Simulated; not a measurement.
H$_{4}$CO: several calculations on one system

## 1. Relaxation

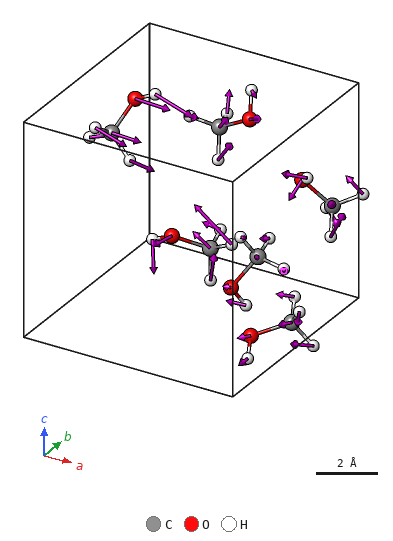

A relaxation of an amorphous cell of composition H₄CO. The starting structure is drawn; purple arrows show the displacements, at their true length.

Style: ball-and-stick. Shown: the cell of the calculation, from a free direction.

The cell holds 6 CH3OH. The run prepares the start of a later molecular dynamics calculation, from a guessed geometry.

Level of theory: DFT PBE-D3(BJ), scalar-relativistic, plane waves, PAW. (plane-wave cutoff 420 eV; k-point mesh 1 × 1 × 1; occupations fermi dirac; smearing width 0.02 eV; no spin polarisation; atoms relaxed in a fixed cell; force threshold 0.3 eV/Å; at most 15 steps)

What did the optimiser do to the structure, and how much energy did it gain?

The atom that moves furthest is an H atom (1.83 Å roughly along [−1 0 1]). Largest moves by element: H 1.83 Å, O 1.37 Å, C 1.07 Å. The cell doesn't change. Among the contacts that change: C–O 1.423 → 1.450 Å, H–O 0.970 → 0.986 Å, C–H 1.097 → 1.107 Å. Bond angles that change, for instance: O–C–H 106.3° → 108.7°, C–O–H 107.4° → 109.6°. The energy falls by 1.298 eV per cell of the calculation in 13 geometry steps. Largest force component: 0.78 eV/Å at the start, 0.25 eV/Å at the end.

Limits of the set-up: the program's low-accuracy preset was used; the periodic images lie only 8.1 Å apart, so the values are limited by the cell's size.

## 2. Dynamics

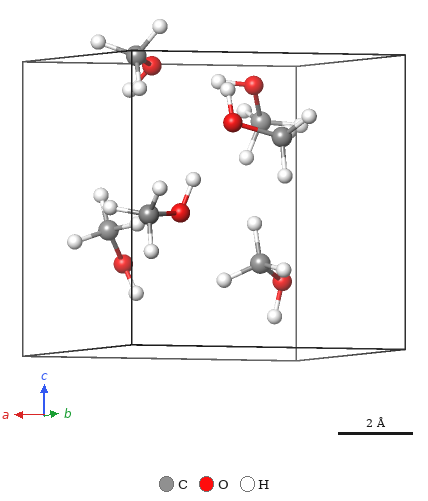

Starting frame of a dynamics run of a periodic cell with 6 CH3OH at 0.611 g/cm³. The picture is a ball-and-stick view of the simulation cell, seen from a free direction.

The calculation used DFT PBE-D3(BJ), scalar-relativistic, plane waves, PAW.

The input:
```yaml
accuracy: low
crystal:
  lattice:
    - [8.054832, 0.0, 0.0]
    - [0.0, 8.054832, 0.0]
    - [0.0, 0.0, 8.054832]
  atoms:
    - { symbol: C, position: [0.90905542, 0.93484935, 0.44199575] }
    - { symbol: O, position: [0.75746429, 0.84402161, 0.45390088] }
    - { symbol: H, position: [0.91932761, 0.98405789, 0.31513109] }
    - { symbol: H, position: [0.71484821, 0.85552825, 0.56724924] }
    - { symbol: H, position: [0.91147599, 1.04192533, 0.52743839] }
    - { symbol: H, position: [1.01811291, 0.85507644, 0.46726964] }
    - { symbol: C, position: [0.30150462, 0.43832766, 0.78637015] }
    - { symbol: O, position: [0.37276548, 0.55089423, 0.90413651] }
    - { symbol: H, position: [0.16958551, 0.47088003, 0.77453347] }
    - { symbol: H, position: [0.49243485, 0.52772226, 0.91584847] }
    - { symbol: H, position: [0.35903128, 0.44985039, 0.66284827] }
    - { symbol: H, position: [0.31046995, 0.30823185, 0.82813819] }
    - { symbol: C, position: [0.85172882, 0.42185066, 0.40984047] }
    - { symbol: O, position: [0.7566448, 0.31937001, 0.30063695] }
    - { symbol: H, position: [0.85393179, 0.3581968, 0.53085724] }
    - { symbol: H, position: [0.73451467, 0.38141991, 0.19915] }
    - { symbol: H, position: [0.9812439, 0.43751666, 0.36771884] }
    - { symbol: H, position: [0.79618103, 0.54579131, 0.42722153] }
    - { symbol: C, position: [0.42054623, 0.92915976, 0.713428] }
    - { symbol: O, position: [0.59153086, 0.90891552, 0.76047869] }
    - { symbol: H, position: [0.42026617, 0.95674911, 0.5799877] }
    - { symbol: H, position: [0.59364833, 0.86692587, 0.87392027] }
    - { symbol: H, position: [0.34929359, 0.81479194, 0.73749394] }
    - { symbol: H, position: [0.36266103, 1.03390276, 0.78039518] }
    - { symbol: C, position: [0.39878885, 0.67669482, 0.29397504] }
    - { symbol: O, position: [0.27343619, 0.56290104, 0.23938947] }
    - { symbol: H, position: [0.41460653, 0.66288064, 0.42946949] }
    - { symbol: H, position: [0.29470342, 0.54573772, 0.12016068] }
    - { symbol: H, position: [0.52090407, 0.65129846, 0.23617838] }
    - { symbol: H, position: [0.36519237, 0.80705726, 0.26735238] }
    - { symbol: C, position: [0.83345163, 0.62956694, -0.00493561] }
    - { symbol: O, position: [0.72118558, 0.49159783, -0.03224155] }
    - { symbol: H, position: [0.77733097, 0.70714135, 0.09189393] }
    - { symbol: H, position: [0.77268904, 0.41796299, -0.11277722] }
    - { symbol: H, position: [0.95459104, 0.58619526, 0.04097823] }
    - { symbol: H, position: [0.85038157, 0.70249088, -0.11904259] }
basis:
  ecutwfc: 420.0
kpoints:
  mp_grid: { grid: [1, 1, 1] }
hamiltonian:
  xc: pbe
  dispersion: d3bj
scf:
  occupations: { method: fermi_dirac, width: 0.02 }
  lower_state_search: "off"
md:
  timestep: 0.5
  n_steps: 300
  ensemble: nvt_langevin
  temperature: 500.0
  initial_velocities: maxwell_boltzmann
  seed: 490911
  friction: 0.02
```

Launched with:
```bash
dft run input.yaml --threads 1 --pin off --max-ram 3072MiB --backend cpu --events-out ev --progress --plain --runs-dir out
```

### Predict how the run goes.

The mean temperature in the second half is 465 K (standard deviation 43 K). The potential energy still changes at the end, so equilibrium isn't shown. The potential energy in the second half lies on average 49.6 meV per atom above the first frame. Root-mean-square distances from the starting positions over the second half, with the common drift of all atoms taken out: H 1.16 Å, C 0.72 Å, O 0.53 Å. The heavy atoms stay within a fraction of a molecule's size of their starting places, while the hydrogen atoms travel further, as molecules turn; so short a run doesn't tell a liquid from a solid.

Along the run (each row but the first and the last is the mean over the interval that it begins):

```csv
time (fs),potential energy (meV/atom),T (K)
0.0,0.0,486
18.5,34.3,461
37.0,39.9,425
55.5,43.4,415
74.0,42.0,470
92.5,45.7,440
111.0,52.7,437
129.5,55.9,509
148.0,61.7,475
```

The paths of the atoms:

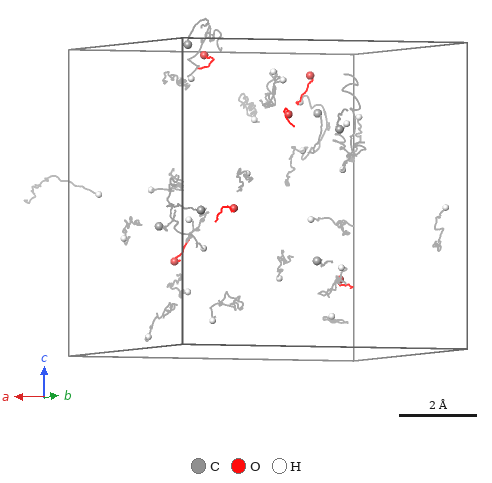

Limits of the set-up: the program's low-accuracy preset was used; the periodic images lie only 8.1 Å apart, so the values are limited by the cell's size.

Cost: 8.3 min on 1 thread of Intel(R) Xeon(R) Platinum 8488C (Sapphire Rapids) (shared host), peak memory 0.56 GiB.

## 3. Dynamics

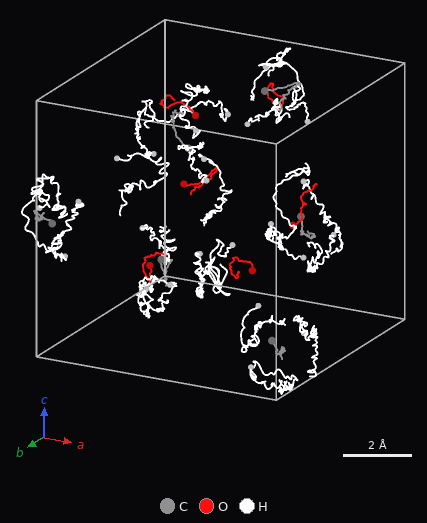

First-principles dynamics of a periodic cell with 6 CH3OH at 0.611 g/cm³, 300 fs long. It starts from the last geometry of an earlier run, with fresh velocities. Lines trace each atom's path, in the colour of its element; spheres stand at the starting positions. Seen from a free direction in the simulation cell.

The calculation used DFT PBE-D3(BJ), scalar-relativistic, plane waves, PAW. Set-up: plane-wave cutoff 420 eV; k-point mesh 1 × 1 × 1; Fermi-Dirac smearing 0.02 eV; low-accuracy preset; Langevin thermostat (NVT); set temperature 500 K; time step 0.75 fs; friction 0.005 per fs.

The input:
```yaml
accuracy: low
crystal:
  lattice:
    - [8.054832, 0.0, 0.0]
    - [0.0, 8.054832, 0.0]
    - [0.0, 0.0, 8.054832]
  atoms:
    - { symbol: C, position: [1.00241367, 0.8824955, 0.48332038] }
    - { symbol: O, position: [0.83016613, 0.87017761, 0.43602523] }
    - { symbol: H, position: [1.00904383, 0.99284092, 0.58008661] }
    - { symbol: H, position: [0.76652757, 0.90581573, 0.53595554] }
    - { symbol: H, position: [1.0565653, 0.77886532, 0.5453913] }
    - { symbol: H, position: [1.07605214, 0.9198628, 0.38013828] }
    - { symbol: C, position: [0.32654442, 0.42732498, 0.68800985] }
    - { symbol: O, position: [0.38925006, 0.48893787, 0.84630835] }
    - { symbol: H, position: [0.2182504, 0.49498076, 0.66970239] }
    - { symbol: H, position: [0.50008626, 0.44384762, 0.8550992] }
    - { symbol: H, position: [0.40650028, 0.43558305, 0.57848967] }
    - { symbol: H, position: [0.28750211, 0.29637196, 0.7090205] }
    - { symbol: C, position: [0.78570113, 0.40854032, 0.49392222] }
    - { symbol: O, position: [0.68744517, 0.28837282, 0.40494319] }
    - { symbol: H, position: [0.78278757, 0.38298551, 0.62233315] }
    - { symbol: H, position: [0.73530991, 0.29513464, 0.28881439] }
    - { symbol: H, position: [0.91937682, 0.40378212, 0.44360128] }
    - { symbol: H, position: [0.72887836, 0.53658094, 0.49519692] }
    - { symbol: C, position: [0.42589417, 1.01865346, 0.79932694] }
    - { symbol: O, position: [0.57571589, 0.92778439, 0.74922945] }
    - { symbol: H, position: [0.45825423, 1.07224839, 0.91642735] }
    - { symbol: H, position: [0.61272592, 0.84073524, 0.82485537] }
    - { symbol: H, position: [0.40045408, 1.10567737, 0.69316876] }
    - { symbol: H, position: [0.30392587, 0.94077371, 0.80751873] }
    - { symbol: C, position: [0.32518648, 0.63587909, 0.31998512] }
    - { symbol: O, position: [0.21523422, 0.519504, 0.24089684] }
    - { symbol: H, position: [0.26027728, 0.66151156, 0.43942577] }
    - { symbol: H, position: [0.26058105, 0.44788027, 0.15100726] }
    - { symbol: H, position: [0.45110901, 0.57096734, 0.34280665] }
    - { symbol: H, position: [0.32833062, 0.75853845, 0.24411426] }
    - { symbol: C, position: [0.78223866, 0.62831443, 0.07828] }
    - { symbol: O, position: [0.74692534, 0.51317209, -0.04975105] }
    - { symbol: H, position: [0.71094414, 0.60108292, 0.1936493] }
    - { symbol: H, position: [0.85578108, 0.48832899, -0.09894247] }
    - { symbol: H, position: [0.91527319, 0.62881279, 0.1297599] }
    - { symbol: H, position: [0.76157929, 0.75258985, 0.01042548] }
basis:
  ecutwfc: 420.0
kpoints:
  mp_grid: { grid: [1, 1, 1] }
hamiltonian:
  xc: pbe
  dispersion: d3bj
scf:
  occupations: { method: fermi_dirac, width: 0.02 }
  lower_state_search: "off"
md:
  timestep: 0.75
  n_steps: 400
  ensemble: nvt_langevin
  temperature: 500.0
  initial_velocities: maxwell_boltzmann
  seed: 312916
  friction: 0.005
```

Command:
```bash
dft run input.yaml --threads 1 --pin off --max-ram 3072MiB --backend cpu --events-out ev --progress --plain --runs-dir out
```

**Describe the motion.**

In the second half of the run the atoms are, in the root-mean-square, this far from where they began (common drift taken out): H 1.51 Å, O 0.94 Å, C 0.72 Å. The heavy atoms stay within a fraction of a molecule's size of their starting places, while the hydrogen atoms travel further, as molecules turn; so short a run doesn't tell a liquid from a solid.

Limits of the set-up: the program's low-accuracy preset was used; the periodic images lie only 8.1 Å apart, so the values are limited by the cell's size.

Cost: 12 min on 1 thread of Intel(R) Xeon(R) Platinum 8488C (Sapphire Rapids) (shared host), peak memory 0.57 GiB.
